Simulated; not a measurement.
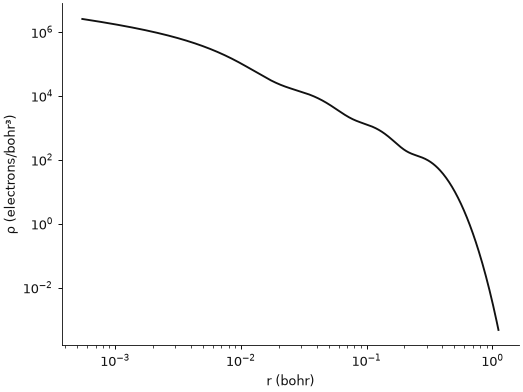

U³⁴⁺ (Z = 92, 58 electrons) in the configuration [Kr] 4d10 4f12 (high spin). Method: scalar-relativistic Kohn-Sham, r2SCAN, spin-polarised, spherical densities, finite nucleus; computed with the in-house radial solver.

The plot shows the electron density ρ(r) on a logarithmic scale.

> Read the plot.

The density falls from 2.6×10⁶ electrons/bohr³ at the inner end (r = 0.00055 bohr) to 0.001 at r = 1.08 bohr, a common measure of the size of an atom or ion. The steps in the slope mark the shells; the radial density has its minima at 0.017, 0.076 and 0.22 bohr.

Run time: the run behind this needed 0.21 s of wall time on one thread (processor not recorded).
